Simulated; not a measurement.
# CH5ClGeSi (SMILES C[SiH2][Ge][Cl]): what the fields show

Input

```
crystal:
  periodic: [false, false, false]
  atoms:
    - symbol: C
      position_ang: [-0.905216, -0.207588, 2.394677]
    - symbol: Cl
      position_ang: [0.104886, 1.711050, -0.485083]
    - symbol: Ge
      position_ang: [-1.457679, 0.315503, -1.211649]
    - symbol: Si
      position_ang: [-1.239844, -1.137205, 0.788625]
    - symbol: H
      position_ang: [-0.069742, 0.494362, 2.250698]
    - symbol: H
      position_ang: [-0.646952, -0.904091, 3.207990]
    - symbol: H
      position_ang: [-1.788659, 0.371201, 2.706512]
    - symbol: H
      position_ang: [-2.423833, -2.049183, 0.930532]
    - symbol: H
      position_ang: [-0.067091, -2.016325, 0.443327]
basis:
  gaussian:
    orbitals: def2-TZVPD
magnetization:
  spin_polarized: false
hamiltonian:
  xc: {name: PBE0}
output: {forces: true, orbitals: {seedname: orbitals}}
```

Command:

```sh
dft run input.yaml --threads 2 --pin off --max-ram 4350MiB --events-out events.jsonl --progress --plain --runs-dir runs
```

Geometry: r2SCAN-D4/def2-SVP.

Level of theory: isolated molecule in a Gaussian basis; Kohn-Sham density functional theory, functional PBE0.

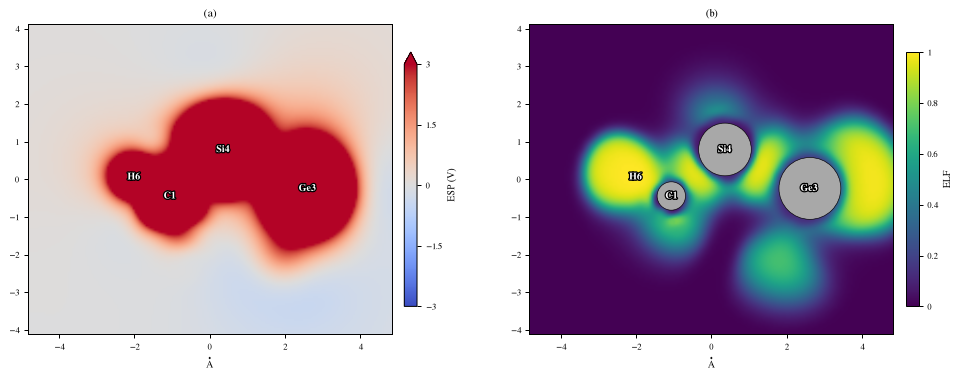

Figure 1. (a) molecular electrostatic potential; (b) ELF on the plane of atoms C1, Si4 and Ge3. Grey discs cover the atomic cores in the ELF map.

Question: Interpret the plot.

Answer:
- The section cuts through C, Ge, Si and H sites.
- C–Si (1.89 Å): the ELF peaks at about 0.95 between the atoms: a covalent bond.
- Si–Ge (2.48 Å): the ELF peaks at about 0.95 between the atoms: a covalent bond.
- C–H (1.10 Å): the ELF climbs to about 1 towards the hydrogen, as it does in any bond to H; a covalent bond by its length.
- In this plane, outside the dense part of the molecule, the potential is most negative (−0.4 V) near Cl2, which lies off the plane.

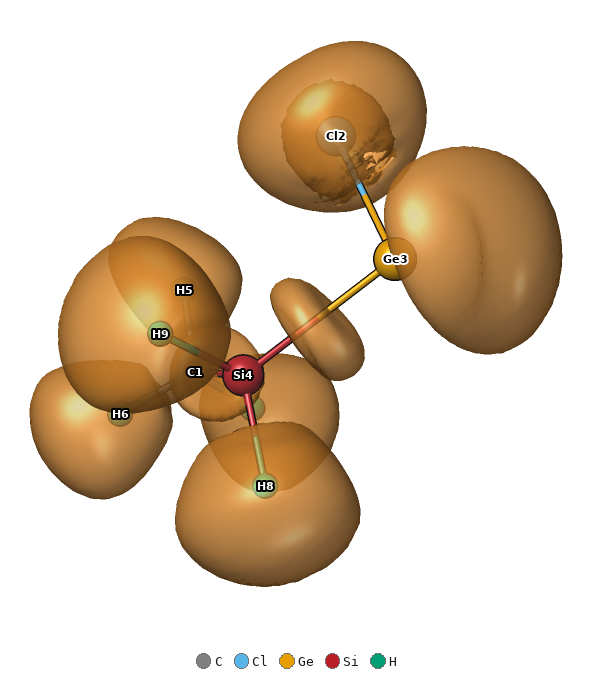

Figure 2. Isosurface of the electron localisation function at 0.8 (orange), seen at an oblique angle. Core shells and regions of very low density are left out.

Question: Identify the bonds, lone pairs and shells in this picture.

Answer: The ELF exceeds this value in one region between bonded C–Si atoms (shared pairs), one region between bonded Ge–Si atoms (shared pairs), five regions around hydrogen nuclei, one lobe on Ge, pointing away from the bonds (lone pairs) and one region wrapped around Cl (its valence shell).


 Ge–Cl (2.22 Å): the ELF peaks at about 0.80 in the valence shell of Cl, 0.8 Å from its nucleus, and is about 0.65 at the midpoint.

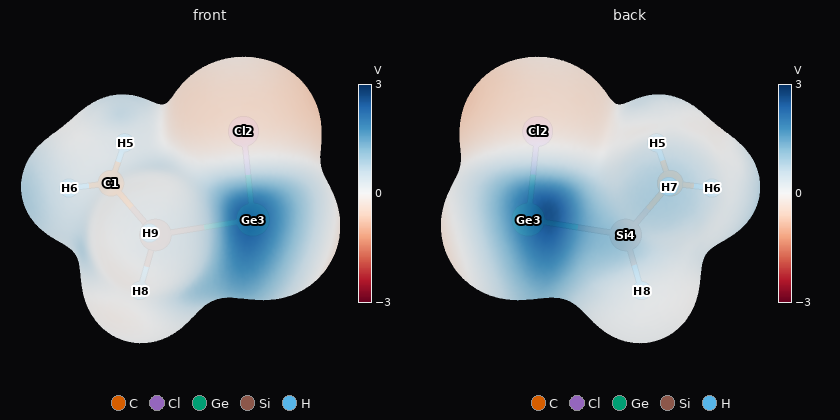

Figure 3. The molecular electrostatic potential painted on the density surface at 0.002 e/bohr³, seen from the front and from behind; the colour scale runs from red (negative) to blue (positive).

Question: Which sites attract a positive test charge, and which a negative one?

Answer: A positive charge is drawn to the negative regions and a negative charge to the positive ones. The most negative region (about −0.7 V) lies over Cl2, the most positive (about +2.4 V) over Ge3.

Question: How polar is the molecule by this calculation?

Answer: Its dipole moment is 1.49 D.

Cost: the run behind this (9 atoms in its input) took 7.8 s of wall time on 2 threads of Intel Xeon 6975P-C (Granite Rapids). The host was shared, so the time is rough. The program was a development build.
